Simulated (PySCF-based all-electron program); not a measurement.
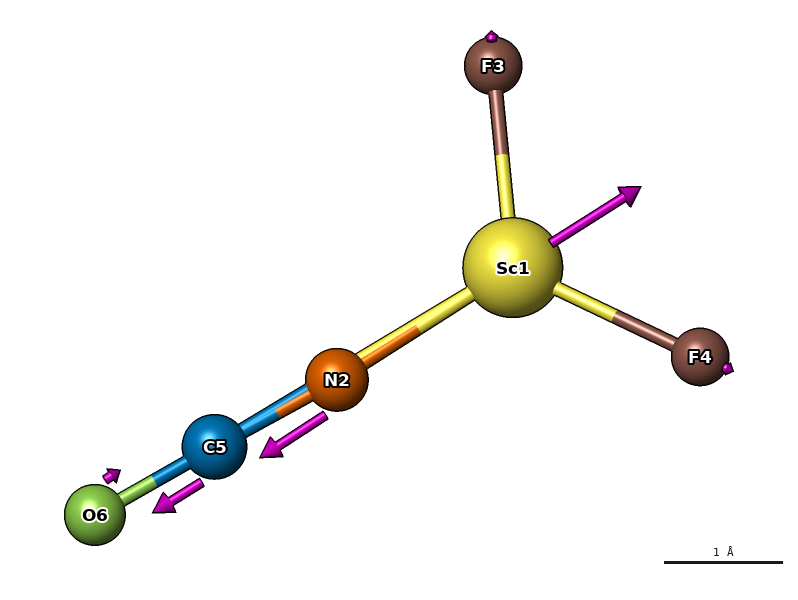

Arrows show the forces on the atoms, 0.2 Å of arrow for 1 eV/Å; forces under a tenth of the largest aren't drawn. Charge 0, singlet. Level of theory: PBE, all-electron, scalar-relativistic (Koelling-Harmon), large uncontracted Gaussian sets (PySCF-based all-electron program).

### On which atom is the force largest, and how large is it?

On Sc1: 4.66 eV/Å.

### Which bond do the forces act along most?

Sc1–N2, now 1.800 Å: the forces push its atoms apart, so a first step downhill lengthens it.

List the force components in the frame of the picture (x right, y up, z towards the viewer), in eV/Å.

```csv
atom,Fx,Fy,Fz
Sc1,3.90,2.47,−0.66
N2,−2.86,−1.86,0.47
F3,−0.02,0.47,−0.17
F4,0.45,−0.19,0.13
C5,−2.16,−1.34,0.35
O6,0.69,0.45,−0.12
```
